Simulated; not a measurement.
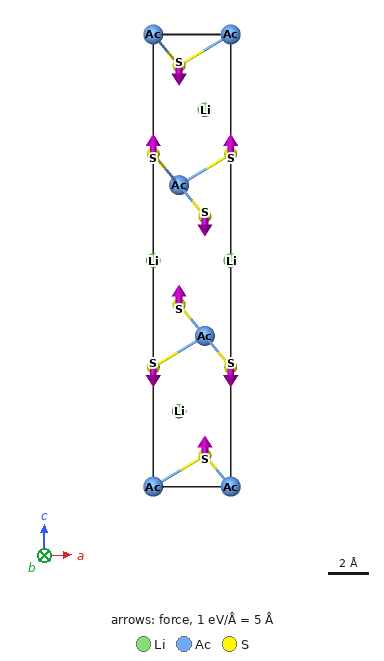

Starting geometry of a crystal of LiAcS2 (built on the NaFeO2 type) (coarse preliminary run) with the computed forces as purple arrows. The picture is a ball-and-stick view of the conventional cell (3 times the calculation's cell), seen along the b axis. Lengths and directions refer to the drawn axes.

Case: volume 33.046 Å^3/atom.

These are results of an electronic-structure code, DFT PBEsol, scalar-relativistic, plane waves, PAW, not measurements. Settings: plane-wave cutoff 600 eV; k-point mesh 6 × 6 × 6; occupations gaussian; smearing width 0.05 eV; no spin polarisation; cell relaxed at fixed volume; force threshold 0.04 eV/Å; at most 40 steps.

**Is this structure relaxed? If not, where do the atoms go?**

It isn't relaxed: the largest force vector, on S atoms, is 0.20 eV/Å. The atoms end up moving mostly along the starting forces (cosine between the two patterns 1.00). The largest moves relative to the cell, 0.047 Å, are those of S atoms. Ac and Li stay in place. The drawn cell changes at constant volume: a = b 4.490 → 4.537 Å (+1.0 %), c 22.709 → 22.242 Å (−2.1 %). Among the contacts that change: Ac–S 3.029 → 3.059 Å. The space group stays R-3m (No. 166). Over 2 accepted moves (3 points after the start) the energy falls by 17.4 meV per cell of the calculation. The largest force component goes from 0.2 to 0.0021 eV/Å. The pressure goes from −4.83 to −5.75 GPa. At 1 point the geometry stayed and the basis and grid were re-selected for the new cell (energy shift of less than 0.05 meV per cell of the calculation at most each time). Cost: 24 s on 4 threads of Arm Neoverse N1 (shared host), peak memory 0.82 GiB.
